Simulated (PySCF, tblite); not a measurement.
# C2H6BF: metal-cation adducts, part 3 of 3

tblite 0.8.0 and PySCF 2.14.0. Atoms count from 0.

## 16. Optimising the geometry at PBE0-D3(BJ)/def2-SVP

This step treats C₂H₆BFRb+, `CB(C)F.[Rb+]`.

Job settings and geometry (Å):

```
{"job": {"xc": "PBE0", "basis": "def2-SVP", "d3": "d3bj", "grid": 1, "kind": "geom"}, "charge": 1, "multiplicity": 1}
C     -1.300736    -0.001582     0.185687
B      0.192603    -0.424770     0.424143
C      1.447959     0.055168    -0.361551
F      0.390521    -1.335441     1.435734
H     -1.628551    -0.311030    -0.808361
H     -1.399955     1.083335     0.183753
H     -2.014572    -0.402572     0.933489
H      2.175090     0.503555     0.315631
H      1.969223    -0.793106    -0.805499
H      1.239219     0.769542    -1.149681
Rb    -1.252548    -2.621044     2.655959
```

Output:

```text
step   0  E = -228.15558580  max force = 0.014208
step   1  E = -228.16156553  max force = 0.003157
step   2  E = -228.16263507  max force = 0.001482
step   3  E = -228.16340002  max force = 0.004471
step   4  E = -228.16363745  max force = 0.003819
step   5  E = -228.16358321  max force = 0.003532
step   6  E = -228.16362535  max force = 0.000813
step   7  E = -228.16366226  max force = 0.000674
step   8  E = -228.16374591  max force = 0.000934
step   9  E = -228.16375422  max force = 0.000687
step  10  E = -228.16377569  max force = 0.000797
step  11  E = -228.16380384  max force = 0.002409
step  12  E = -228.16384056  max force = 0.003843
step  13  E = -228.16390388  max force = 0.003643
step  14  E = -228.16396377  max force = 0.001538
step  15  E = -228.16398821  max force = 0.001163
step  16  E = -228.16399494  max force = 0.001540
step  17  E = -228.16400796  max force = 0.000972
step  18  E = -228.16401885  max force = 0.000602
step  19  E = -228.16402352  max force = 0.000439
optimisation converged
```

It took 72 s on 1 thread of Arm Neoverse V2, shared host.

Along the way: (the energy doesn't fall at every step)

| step | energy from step 0 (eV) | largest force component (eV/Å) |
| --- | --- | --- |
| 0 | 0.0000 | 0.7306 |
| 1 | -0.1627 | 0.1623 |
| 2 | -0.1918 | 0.0762 |
| 3 | -0.2126 | 0.2299 |
| 4 | -0.2191 | 0.1964 |
| 5 | -0.2176 | 0.1816 |
| 6 | -0.2188 | 0.0418 |
| 7 | -0.2198 | 0.0347 |
| 8 | -0.2220 | 0.0480 |
| 9 | -0.2223 | 0.0353 |
| 10 | -0.2229 | 0.0410 |
| 11 | -0.2236 | 0.1239 |
| 12 | -0.2246 | 0.1976 |
| 13 | -0.2263 | 0.1873 |
| 14 | -0.2280 | 0.0791 |
| 15 | -0.2286 | 0.0598 |
| 16 | -0.2288 | 0.0792 |
| 17 | -0.2292 | 0.0500 |
| 18 | -0.2295 | 0.0310 |
| 19 | -0.2296 | 0.0226 |

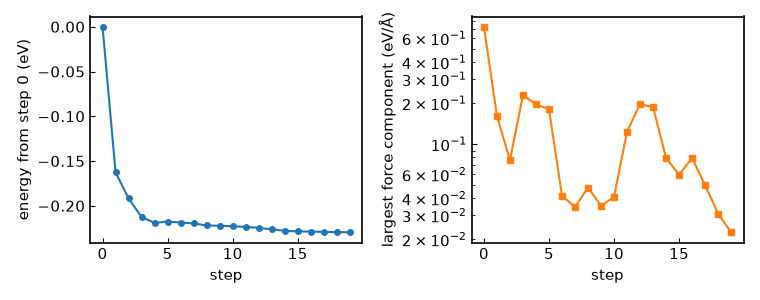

Energy and largest force along the relaxation.

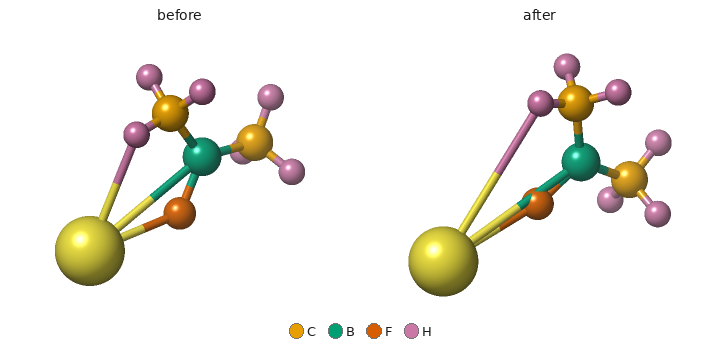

Before and after, at one scale.

Close pairs (by a distance rule), those that changed most:

```csv
bond,before (Å),after (Å),change (Å)
H6–Rb10,2.910,4.209,+1.299
C0–Rb10,3.601,4.671,+1.070
B1–Rb10,3.449,4.017,+0.568
F3–Rb10,2.417,2.674,+0.257
C0–B1,1.570,1.554,-0.017
C2–H7,1.090,1.106,+0.016
C2–H9,1.084,1.098,+0.014
C0–H4,1.091,1.105,+0.013
```

The end geometry stands in the next job.

| at the end point | value |
| --- | --- |
| point group (found at 0.08 Å tolerance) | C1 |
| rotational constants (GHz, main isotopes) | 7.339, 0.838, 0.759 |

## 17. Single point (C2H6BFRb+): wB97X-D3(BJ)/def2-TZVP

Geometry: PBE0-D3(BJ)/def2-SVP.

Job settings and geometry (Å):

```
{"job": {"kind": "sp", "xc": "wB97X", "basis": "def2-TZVP", "d3": "d3bj", "grid": 2}, "charge": 1, "multiplicity": 1}
C     -1.107332     0.478117    -0.269194
B      0.005560    -0.418188     0.340985
C      1.536079    -0.344002     0.100061
F     -0.412575    -1.401688     1.216645
H     -1.155418     0.290102    -1.356941
H     -0.842583     1.543972    -0.174072
H     -2.109849     0.316927     0.153366
H      2.014088     0.053412     1.014618
H      1.972871    -1.342921    -0.061286
H      1.820139     0.313364    -0.732011
Rb    -1.914718    -2.963525     2.783940
```

Output:

```text
coarse grid: 43760 points
cycle   1  E = -228.6665862153  dE = -2.302e+00  |g| = 5.852e-01  |ddm| = 3.090e+00
cycle   2  E = -228.6866670485  dE = -2.008e-02  |g| = 5.734e-01  |ddm| = 6.799e-01
cycle   3  E = -228.7301967750  dE = -4.353e-02  |g| = 6.393e-02  |ddm| = 2.444e-01
cycle   4  E = -228.7309071248  dE = -7.103e-04  |g| = 1.922e-02  |ddm| = 5.768e-02
cycle   5  E = -228.7309969486  dE = -8.982e-05  |g| = 4.022e-03  |ddm| = 1.712e-02
cycle   6  E = -228.7310024634  dE = -5.515e-06  |g| = 7.080e-04  |ddm| = 5.224e-03
final grid: 91504 points
cycle   7  E = -228.7313224094  dE = -5.504e-06  |g| = 6.768e-04  |ddm| = 3.218e-03
cycle   8  E = -228.7313224759  dE = -6.656e-08  |g| = 2.955e-04  |ddm| = 6.031e-04
cycle   9  E = -228.7313224911  dE = -1.521e-08  |g| = 1.592e-04  |ddm| = 2.220e-04
cycle  10  E = -228.7313224953  dE = -4.122e-09  |g| = 3.765e-05  |ddm| = 8.145e-05
converged SCF energy = -228.7313224953
```

It took 6.3 s on 1 thread of Arm Neoverse V2, shared host; peak memory 0.88 GiB.

## 18. Single point (Rb+): wB97X-D3(BJ)/def2-TZVP

Geometry: atom.

Job settings and geometry (Å):

```
{"job": {"kind": "sp", "xc": "wB97X", "basis": "def2-TZVP", "d3": "d3bj", "grid": 2}, "charge": 1, "multiplicity": 1}
Rb     0.000000     0.000000     0.000000
```

Output:

```text
coarse grid: 8088 points
cycle   1  E = -23.9480208715  dE = -2.609e+00  |g| = 2.319e-01  |ddm| = 2.185e+00
cycle   2  E = -23.9567772440  dE = -8.756e-03  |g| = 2.760e-02  |ddm| = 3.890e-01
cycle   3  E = -23.9569342887  dE = -1.570e-04  |g| = 2.444e-03  |ddm| = 5.587e-02
cycle   4  E = -23.9569362479  dE = -1.959e-06  |g| = 1.346e-04  |ddm| = 4.340e-03
final grid: 14048 points
cycle   5  E = -23.9569224816  dE = -3.845e-09  |g| = 1.562e-05  |ddm| = 3.263e-04
converged SCF energy = -23.9569224816
```

Wall time 0.1 s (1 thread of Arm Neoverse V2, shared host).

## 19. Metal-cation adducts: wB97X-D3(BJ)/def2-TZVP

This step combines the energies above: geometries from PBE0-D3(BJ)/def2-SVP, zero-point and thermal terms from GFN2-xTB.

Job settings and geometry (Å):

```
{"job": {"kind": "mc", "partners": ["Cu+", "Li+", "Rb+"], "geom": {"xc": "PBE0", "basis": "def2-SVP", "d3": "d3bj", "grid": 1}, "level": {"xc": "wB97X", "basis": "def2-TZVP", "d3": "d3bj"}}, "charge": 0, "multiplicity": 1}
C     -1.369985     0.297875     0.050467
B     -0.001443    -0.388135     0.382154
C      1.369112    -0.048849    -0.297055
F      0.003200    -1.339364     1.321220
H     -1.783008    -0.203540    -0.844751
H     -1.259226     1.359318    -0.217744
H     -2.111416     0.191749     0.855642
H      1.880838     0.689088     0.348911
H      2.033783    -0.923841    -0.358725
H      1.267658     0.413876    -1.289049
```

Output (the driver's rows laid out field by field):

```text
metal-cation adducts, wB97X-D3(BJ)/def2-TZVP // PBE0-D3(BJ)/def2-SVP

row 1
  formula                 C2H6BCuF
  charge                  1
  multiplicity            1
  smiles                  CB(C)F.[Cu+]
  kept                    yes
  pieces                  1
  point_group             C1
  partner                 Cu+
  start_atom              3
  bound_to                3 F 2.084; 6 H 1.85
  nearest                 6 H 1.85
  parent_bonds_kept       yes
  faults                  thermal_terms_from_another_structure
  electronic              137.33
  enthalpy                138.56
  free_energy             107.96
  partner_charge          0.882

row 2
  formula                 C2H6BFLi
  charge                  1
  multiplicity            1
  smiles                  CB(C)F.[Li+]
  kept                    yes
  pieces                  1
  point_group             C1
  partner                 Li+
  start_atom              3
  bound_to                3 F 1.729
  nearest                 3 F 1.729
  parent_bonds_kept       yes
  electronic              129.76
  enthalpy                130.29
  free_energy             101.81
  partner_charge          0.949

row 3
  formula                 C2H6BFRb
  charge                  1
  multiplicity            1
  smiles                  CB(C)F.[Rb+]
  kept                    yes
  pieces                  1
  point_group             C1
  partner                 Rb+
  start_atom              3
  bound_to                3 F 2.674
  nearest                 3 F 2.674
  parent_bonds_kept       yes
  faults                  imaginary_mode thermal_terms_from_another_structure
  electronic              59.04
  enthalpy                62.13
  free_energy             33.39
```

Wall time 3.7 min (1 thread of Arm Neoverse V2, shared host).

Some single points behind these values are not shown above.

Energy given off on binding (kJ/mol, gas phase, 298 K for the thermal columns):

| partner | nearest atom | electronic | enthalpy | free energy |
| --- | --- | --- | --- | --- |
| Cu+ | H6, 1.85 Å | 137.3 | 138.6 | 108.0 |
| Li+ | F3, 1.73 Å | 129.8 | 130.3 | 101.8 |
| Rb+ | F3, 2.67 Å | 59.0 | 62.1 | 33.4 |

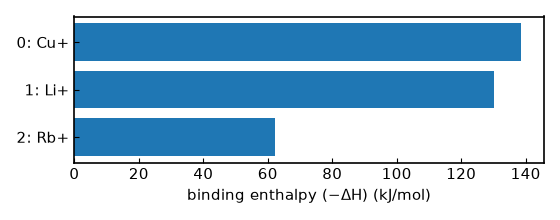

Energy given off on binding, as enthalpies.

The driver flags rows whose values are rough: thermal terms taken from another structure (Cu+, Rb+); an imaginary mode (Rb+).

## 20. What came out

This closing draws on all 3 parts.

| quantity | value |
| --- | --- |
| strongest single infrared mode (GFN2-xTB) | 1262 cm⁻¹, 356 km/mol |
| zero-point energy (GFN2-xTB) | 49.2 kcal/mol |
| point group | C1 |
| rotational constants (main isotopes) | 8.88, 7.36, 4.24 GHz |
| binding enthalpy (−ΔH), Cu+ (wB97X-D3(BJ)/def2-TZVP) | 138.6 kJ/mol |
| binding enthalpy (−ΔH), Li+ (wB97X-D3(BJ)/def2-TZVP) | 130.3 kJ/mol |
| binding enthalpy (−ΔH), Rb+ (wB97X-D3(BJ)/def2-TZVP) | 62.1 kJ/mol |

**Reading.** All 24 modes are real, so the xTB geometry is a minimum. The strongest single mode, at 1262 cm⁻¹, moves mainly B1. GFN2-xTB is a fitted tight-binding method: band positions and strengths are rough. Its intensities can rank the bands wrongly. Over 7 steps the energy fell by 0.037 eV; of the close pairs, C2–H7 changed most, 1.090 to 1.106 Å (PBE0/def2-SVP). No frequency check was run at this level, so the end point may be a saddle. Steps that list no spin-orbit terms leave them out, which matters at and beside the heavy atoms. At wB97X-D3(BJ)/def2-TZVP the binding enthalpy (−ΔH) runs from 62.1 kJ/mol (Rb+) to 138.6 kJ/mol (Cu+). The driver flags rows whose values are rough: thermal terms taken from another structure (Cu+, Rb+); an imaginary mode (Rb+).
